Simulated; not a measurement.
**Geometry relaxation, with input and output: C4H6MoO4S4 (part 2 of 2)**

C4H6MoO4S4 (cis-MoO2(S2COMe)2); RKS PBE-D4/def2-SVP. The geometry: GFN2-xTB start.

Geometry of the input (Å):
```
Mo 0.5784  -0.2587  1.8069
O  -0.3033  -0.1424  3.1783
O  2.2087  -0.1962  1.9149
S  -1.8621  -0.1472  0.5893
C  -1.5677  1.4952  0.6662
O  -2.5348  2.3224  0.3819
C  -2.2895  3.7201  0.4229
S  0.0174  2.0517  1.0579
H  -3.2372  4.1932  0.1771
H  -1.9566  4.0209  1.4189
H  -1.5224  3.9931  -0.3054
S  0.4839  -2.6871  1.2475
C  1.1032  -2.3019  -0.3080
O  1.4903  -3.3109  -1.0409
C  1.9745  -3.0518  -2.3514
S  1.1299  -0.7099  -0.8234
H  2.2036  -4.0243  -2.7792
H  1.2135  -2.5378  -2.9432
H  2.8704  -2.4285  -2.3103
```

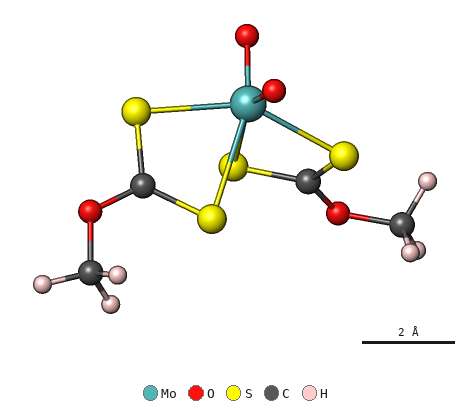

Fig. 1: The geometry at step 10 of the log (ball-and-stick view, seen at a tilt).

**Trajectory as extended XYZ, continued**
```
19
Properties=species:S:1:pos:R:3:forces:R:3 step=5 energy=-57582.95695
Mo    0.5716   -0.2738    1.8736    0.1258  -0.0138   0.3562
O    -0.1252   -0.4872    3.4059   -0.3422  -0.1392   0.0800
O     2.1980    0.0999    2.1951    0.2946   0.1398  -0.2452
S    -1.8762   -0.1981    0.6818   -0.0025   0.0367  -0.0827
C    -1.5666    1.4597    0.6721    0.0146  -0.0069   0.1313
O    -2.5141    2.2985    0.2782    0.0064   0.0484  -0.0238
C    -2.2766    3.7157    0.3204   -0.0039  -0.0171  -0.0356
S    -0.0083    2.0360    1.2077   -0.0714   0.0877  -0.0879
H    -3.2252    4.1882    0.0095    0.0112  -0.0112  -0.0179
H    -2.0075    4.0405    1.3462    0.0066  -0.0387   0.0162
H    -1.4611    3.9920   -0.3783   -0.0023   0.0163  -0.0087
S     0.5337   -2.6542    1.2636   -0.0136  -0.0868  -0.0907
C     1.0942   -2.2439   -0.3336    0.0531   0.0573   0.0413
O     1.3932   -3.2839   -1.0990   -0.0188  -0.0342   0.0234
C     1.9120   -3.0509   -2.4174   -0.0148   0.0038  -0.0170
S     1.2314   -0.6237   -0.7882   -0.0167  -0.0769  -0.0497
H     2.0769   -4.0525   -2.8538   -0.0112   0.0216   0.0109
H     1.1833   -2.4744   -3.0233    0.0145   0.0055   0.0002
H     2.8664   -2.4879   -2.3605   -0.0294   0.0078  -0.0002
19
Properties=species:S:1:pos:R:3:forces:R:3 step=6 energy=-57582.97689
Mo    0.5772   -0.2729    1.8805   -0.0085  -0.0109   0.0554
O    -0.1430   -0.5318    3.3991   -0.0921  -0.0095   0.0017
O     2.2029    0.1486    2.1647    0.0769   0.0017  -0.0682
S    -1.8662   -0.1930    0.6553    0.0321   0.0240   0.0203
C    -1.5645    1.4662    0.6692    0.0469  -0.0184   0.0365
O    -2.5119    2.3053    0.2759   -0.0105   0.0039  -0.0253
C    -2.2765    3.7209    0.3274    0.0062   0.0031  -0.0102
S    -0.0038    2.0408    1.1972   -0.0770   0.0015   0.0091
H    -3.2235    4.1941    0.0151   -0.0078   0.0032  -0.0146
H    -2.0119    4.0353    1.3575    0.0054  -0.0115   0.0136
H    -1.4586    4.0050   -0.3652    0.0061   0.0083  -0.0135
S     0.5297   -2.6599    1.2667    0.0321  -0.0107  -0.0245
C     1.0959   -2.2553   -0.3279    0.0295   0.0775   0.0016
O     1.4032   -3.2947   -1.0904   -0.0231  -0.0403   0.0162
C     1.9120   -3.0547   -2.4111   -0.0070   0.0059  -0.0158
S     1.2185   -0.6373   -0.7931    0.0087  -0.0349   0.0222
H     2.0902   -4.0526   -2.8482   -0.0061  -0.0067  -0.0012
H     1.1737   -2.4882   -3.0139   -0.0065   0.0050  -0.0055
H     2.8564   -2.4758   -2.3588   -0.0053   0.0087   0.0019
19
Properties=species:S:1:pos:R:3:forces:R:3 step=7 energy=-57582.98127
Mo    0.5866   -0.2916    1.9104   -0.0119   0.0807   0.0863
O    -0.1503   -0.5739    3.4179    0.0204   0.0025  -0.0152
O     2.2123    0.1398    2.1910   -0.0166  -0.0051   0.0038
S    -1.8395   -0.2003    0.6736   -0.0021  -0.0446   0.0030
C    -1.5523    1.4604    0.7002   -0.0049   0.0719   0.0162
O    -2.4955    2.2902    0.2749   -0.0075  -0.0268  -0.0436
C    -2.2696    3.7082    0.2855    0.0076   0.0041   0.0149
S    -0.0184    2.0463    1.2782    0.0109  -0.0610  -0.0075
H    -3.2021    4.1612   -0.0945   -0.0003  -0.0009  -0.0107
H    -2.0653    4.0678    1.3150    0.0170  -0.0357   0.0083
H    -1.4185    3.9746   -0.3740    0.0056  -0.0088  -0.0010
S     0.5776   -2.6747    1.2816   -0.0137   0.0490  -0.0273
C     1.1213   -2.2446   -0.3144    0.0070  -0.1146   0.0543
O     1.4058   -3.2806   -1.0919   -0.0040   0.0163  -0.0341
C     1.8768   -3.0286   -2.4250    0.0027  -0.0054   0.0073
S     1.2461   -0.6264   -0.7599    0.0034   0.0739  -0.0284
H     2.0351   -4.0233   -2.8772   -0.0038   0.0061  -0.0094
H     1.1244   -2.4493   -2.9974   -0.0102  -0.0018  -0.0134
H     2.8255   -2.4552   -2.3939    0.0003   0.0002  -0.0034
19
Properties=species:S:1:pos:R:3:forces:R:3 step=8 energy=-57582.98080 accepted=F
Mo    0.5882   -0.2874    1.9185   -0.0002   0.0583   0.0450
O    -0.1494   -0.5641    3.4266    0.0088  -0.0043  -0.0014
O     2.2136    0.1451    2.1973   -0.0047  -0.0002   0.0154
S    -1.8363   -0.2050    0.6775    0.0095  -0.0357  -0.0131
C    -1.5435    1.4554    0.6827   -0.0184   0.0440   0.0013
O    -2.4780    2.2814    0.2324   -0.0526   0.0166  -0.0970
C    -2.2672    3.7022    0.2835   -0.0092  -0.0679  -0.0044
S    -0.0144    2.0432    1.2691    0.0182  -0.0345   0.0031
H    -3.1870    4.1690   -0.1091   -0.0819  -0.0678   0.0451
H    -2.0893    4.0128    1.3315    0.0446   0.1022   0.0126
H    -1.4143    4.0006   -0.3568    0.1143  -0.0356   0.0314
S     0.5833   -2.6724    1.2901   -0.0282   0.0082   0.0321
C     1.1254   -2.2464   -0.3035    0.0488   0.0018  -0.0933
O     1.4066   -3.2780   -1.0886   -0.0056  -0.0453   0.0147
C     1.8656   -3.0229   -2.4249   -0.0117   0.0291  -0.0019
S     1.2539   -0.6259   -0.7502   -0.0135   0.0264   0.0043
H     2.0241   -4.0136   -2.8854   -0.0228  -0.0173   0.0173
H     1.1042   -2.4446   -2.9870    0.0127   0.0025  -0.0181
H     2.8144   -2.4493   -2.4035   -0.0082   0.0197   0.0071
19
Properties=species:S:1:pos:R:3:forces:R:3 step=9 energy=-57582.98470
Mo    0.5897   -0.2878    1.9293   -0.0151   0.0279   0.0503
O    -0.1510   -0.5668    3.4357    0.0224   0.0022  -0.0204
O     2.2159    0.1405    2.2108   -0.0128  -0.0021   0.0076
S    -1.8330   -0.2152    0.6765    0.0176  -0.0128   0.0123
C    -1.5462    1.4458    0.6941   -0.0178   0.0534   0.0157
O    -2.4839    2.2730    0.2517   -0.0007  -0.0170  -0.0307
C    -2.2590    3.6913    0.2726    0.0018  -0.0041   0.0052
S    -0.0185    2.0378    1.2841   -0.0076  -0.0289  -0.0137
H    -3.1873    4.1468   -0.1148    0.0004  -0.0023  -0.0059
H    -2.0645    4.0421    1.3069    0.0121  -0.0201   0.0052
H    -1.4010    3.9610   -0.3764    0.0062  -0.0038  -0.0013
S     0.5811   -2.6669    1.2876   -0.0036   0.0372  -0.0311
C     1.1196   -2.2319   -0.3092    0.0142  -0.0848   0.0365
O     1.3973   -3.2658   -1.0922   -0.0067   0.0087  -0.0211
C     1.8613   -3.0124   -2.4274   -0.0018  -0.0025   0.0049
S     1.2464   -0.6118   -0.7502    0.0036   0.0396   0.0021
H     2.0154   -4.0066   -2.8821   -0.0040   0.0032  -0.0070
H     1.1063   -2.4318   -2.9953   -0.0063   0.0013  -0.0081
H     2.8115   -2.4412   -2.4015   -0.0018   0.0049  -0.0005
19
Properties=species:S:1:pos:R:3:forces:R:3 step=10 energy=-57582.98761
Mo    0.5988   -0.2881    1.9747   -0.0064  -0.0174  -0.0203
O    -0.1460   -0.5861    3.4745   -0.0013   0.0063   0.0058
O     2.2183    0.1547    2.2690    0.0095  -0.0034   0.0097
S    -1.8161   -0.2428    0.7030    0.0184  -0.0011   0.0154
C    -1.5367    1.4193    0.7015   -0.0289   0.0626  -0.0895
O    -2.4588    2.2361    0.2054    0.0377  -0.0367   0.0398
C    -2.2379    3.6556    0.2291   -0.0127   0.0055  -0.0037
S    -0.0238    2.0246    1.3150   -0.0239   0.0157   0.0171
H    -3.1509    4.1099   -0.1981    0.0322  -0.0269   0.0264
H    -2.0839    4.0048    1.2719    0.0034   0.0064  -0.0406
H    -1.3550    3.9241   -0.3877   -0.0120  -0.0076   0.0241
S     0.6027   -2.6594    1.3023    0.0237   0.0123  -0.0056
C     1.1370   -2.2095   -0.2908   -0.0343  -0.0806  -0.0383
O     1.3786   -3.2363   -1.0972    0.0119   0.0337   0.0158
C     1.8158   -2.9719   -2.4396   -0.0035   0.0080   0.0042
S     1.2821   -0.5841   -0.7091   -0.0044   0.0075   0.0220
H     1.9463   -3.9620   -2.9116   -0.0081   0.0154   0.0112
H     1.0548   -2.3748   -2.9833    0.0138  -0.0036   0.0092
H     2.7748   -2.4143   -2.4289   -0.0150   0.0039  -0.0027
19
Properties=species:S:1:pos:R:3:forces:R:3 step=11 energy=-57582.98522 accepted=F
Mo    0.6103   -0.2920    2.0128   -0.0201  -0.0131  -0.0656
O    -0.1476   -0.5997    3.5045    0.0169   0.0122  -0.0003
O     2.2251    0.1625    2.3190   -0.0145  -0.0207   0.0121
S    -1.7868   -0.2661    0.7109    0.0206   0.0149  -0.0503
C    -1.5087    1.3962    0.6772   -0.1503   0.0739   0.1532
O    -2.4310    2.2040    0.1649    0.1155  -0.0593  -0.0121
C    -2.2196    3.6249    0.1944   -0.0092   0.0183  -0.0212
S    -0.0262    2.0172    1.3487   -0.0057   0.0031  -0.0677
H    -3.1286    4.0748   -0.2473    0.0464  -0.0332   0.0397
H    -2.0835    3.9707    1.2413   -0.0033   0.0129  -0.0594
H    -1.3281    3.8998   -0.4082   -0.0286  -0.0072   0.0375
S     0.6287   -2.6602    1.3218   -0.0219   0.0061  -0.0081
C     1.1256   -2.1965   -0.2785    0.1417  -0.0660  -0.0178
O     1.3620   -3.2144   -1.0984   -0.0427   0.0533   0.0069
C     1.7780   -2.9332   -2.4447   -0.0218   0.0141   0.0018
S     1.2843   -0.5661   -0.6748   -0.0231  -0.0169   0.0096
H     1.9067   -3.9173   -2.9302   -0.0109   0.0184   0.0202
H     1.0052   -2.3343   -2.9707    0.0285  -0.0136   0.0173
H     2.7341   -2.3703   -2.4428   -0.0175   0.0027   0.0042
19
Properties=species:S:1:pos:R:3:forces:R:3 step=12 energy=-57582.98888
Mo    0.6029   -0.2907    1.9863    0.0113  -0.0070   0.0117
O    -0.1519   -0.5787    3.4834    0.0013  -0.0115   0.0000
O     2.2240    0.1423    2.2885   -0.0066   0.0127  -0.0018
S    -1.7995   -0.2523    0.6990   -0.0128   0.0020   0.0050
C    -1.5272    1.4111    0.6947   -0.0095   0.0087  -0.0250
O    -2.4487    2.2227    0.1924    0.0212  -0.0070   0.0158
C    -2.2303    3.6422    0.2147   -0.0054  -0.0040  -0.0068
S    -0.0243    2.0229    1.3261   -0.0016   0.0023  -0.0009
H    -3.1425    4.0932   -0.2141   -0.0012  -0.0022   0.0040
H    -2.0784    3.9942    1.2557    0.0013   0.0079  -0.0031
H    -1.3462    3.9111   -0.3990    0.0020  -0.0030   0.0014
S     0.6164   -2.6633    1.3127   -0.0011   0.0048  -0.0012
C     1.1356   -2.2088   -0.2833   -0.0094  -0.0314  -0.0090
O     1.3756   -3.2294   -1.0964    0.0047   0.0159   0.0025
C     1.8002   -2.9527   -2.4402   -0.0022   0.0010   0.0020
S     1.2752   -0.5803   -0.6937    0.0136   0.0042  -0.0010
H     1.9315   -3.9384   -2.9201   -0.0025   0.0023   0.0016
H     1.0321   -2.3557   -2.9732    0.0013   0.0007   0.0045
H     2.7555   -2.3894   -2.4336   -0.0043   0.0035   0.0003
19
Properties=species:S:1:pos:R:3:forces:R:3 step=13 energy=-57582.98929
Mo    0.6049   -0.2956    2.0002    0.0105   0.0087  -0.0098
O    -0.1481   -0.6001    3.4951   -0.0005   0.0037  -0.0048
O     2.2199    0.1578    2.3060   -0.0141  -0.0140   0.0030
S    -1.7975   -0.2602    0.7099    0.0038  -0.0052  -0.0072
C    -1.5231    1.4029    0.6938   -0.0097  -0.0019   0.0404
O    -2.4425    2.2119    0.1855    0.0170   0.0016  -0.0038
C    -2.2215    3.6309    0.1977    0.0013  -0.0020  -0.0060
S    -0.0261    2.0175    1.3366   -0.0018  -0.0048  -0.0081
H    -3.1328    4.0796   -0.2340   -0.0094   0.0090  -0.0079
H    -2.0687    3.9919    1.2352   -0.0011  -0.0007   0.0092
H    -1.3361    3.8932   -0.4167    0.0004   0.0000  -0.0078
S     0.6256   -2.6670    1.3194   -0.0025   0.0038   0.0007
C     1.1373   -2.2068   -0.2773    0.0175  -0.0078   0.0135
O     1.3696   -3.2222   -1.0982   -0.0024   0.0106  -0.0063
C     1.7853   -2.9353   -2.4426   -0.0026  -0.0042  -0.0013
S     1.2871   -0.5761   -0.6763   -0.0060   0.0029  -0.0055
H     1.9123   -3.9172   -2.9309    0.0008  -0.0008  -0.0024
H     1.0141   -2.3334   -2.9653   -0.0024   0.0005   0.0034
H     2.7404   -2.3719   -2.4382    0.0013   0.0005   0.0009
19
Properties=species:S:1:pos:R:3:forces:R:3 step=14 energy=-57582.98947
Mo    0.6069   -0.2956    2.0037    0.0019  -0.0020   0.0011
O    -0.1516   -0.6010    3.4956    0.0040   0.0027  -0.0013
O     2.2217    0.1539    2.3159   -0.0082  -0.0038  -0.0037
S    -1.7953   -0.2626    0.7143   -0.0047   0.0024  -0.0083
C    -1.5223    1.4008    0.6977   -0.0058  -0.0077   0.0099
O    -2.4399    2.2083    0.1833    0.0161   0.0010   0.0080
C    -2.2194    3.6275    0.1925   -0.0002  -0.0008  -0.0043
S    -0.0257    2.0167    1.3401   -0.0008   0.0006  -0.0024
H    -3.1297    4.0752   -0.2432   -0.0025   0.0036  -0.0025
H    -2.0699    3.9907    1.2300   -0.0015   0.0013   0.0016
H    -1.3323    3.8884   -0.4202   -0.0020  -0.0007  -0.0034
S     0.6299   -2.6665    1.3212    0.0004   0.0014  -0.0029
C     1.1402   -2.2047   -0.2753    0.0065  -0.0118   0.0065
O     1.3700   -3.2192   -1.0983    0.0006   0.0122  -0.0022
C     1.7807   -2.9308   -2.4440   -0.0034  -0.0019  -0.0015
S     1.2877   -0.5734   -0.6734   -0.0012   0.0031   0.0005
H     1.9064   -3.9121   -2.9341   -0.0001   0.0016   0.0005
H     1.0070   -2.3287   -2.9631    0.0011  -0.0013   0.0043
H     2.7356   -2.3669   -2.4425   -0.0002   0.0001   0.0002
```

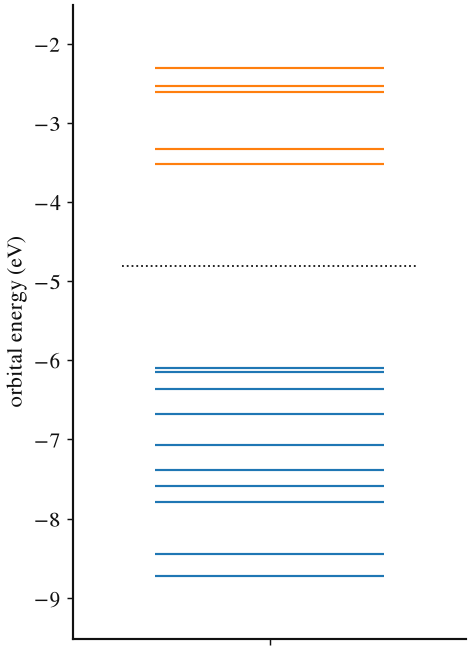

Fig. 2: Orbital energies near the frontier; the dotted line parts filled from empty levels, and levels within 0.02 eV of each other stand side by side. Highest filled −6.10 eV, lowest empty −3.52 eV, 2.58 eV apart.

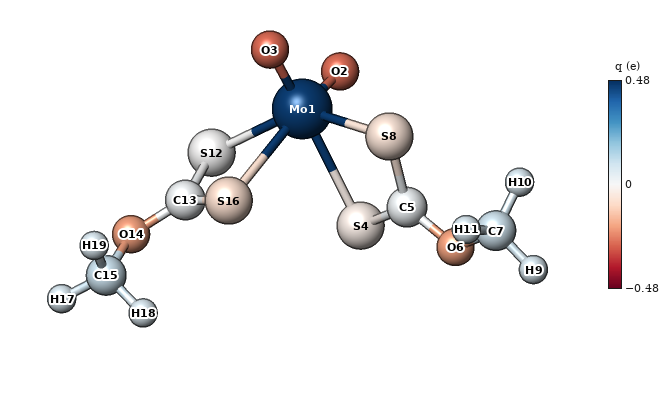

Fig. 3: Mulliken charges, as the colour of each atom (ball-and-stick view, seen at a tilt; atoms are numbered from 1 in the order of the input; Mulliken charges depend strongly on the basis). By element: Mo +0.46, O −0.27 to −0.19, S −0.08 to 0.00, C +0.02 to +0.10 and H +0.07 e.

**Summary**

```json
{"quantity": "outcome", "value": "converged"}
{"quantity": "total energy", "value": "−57582.9896 eV"}
{"quantity": "mean-field energy", "value": "−57582.0529 eV"}
{"quantity": "dispersion energy", "value": "−0.9366 eV"}
{"quantity": "HOMO", "value": "−6.10 eV"}
{"quantity": "LUMO", "value": "−3.52 eV"}
{"quantity": "largest force (length of the vector) at the end", "value": "0.018 eV/Å"}
{"quantity": "dipole moment", "value": "5.86 D"}
{"quantity": "wall time", "value": "48 s (CPU time 57 s)"}
{"quantity": "peak memory", "value": "0.9 GiB"}
```

Hardware used: one NVIDIA H100 GPU, with 2 threads of AMD EPYC 7R13. The host and GPU were shared, and the program was a development build.
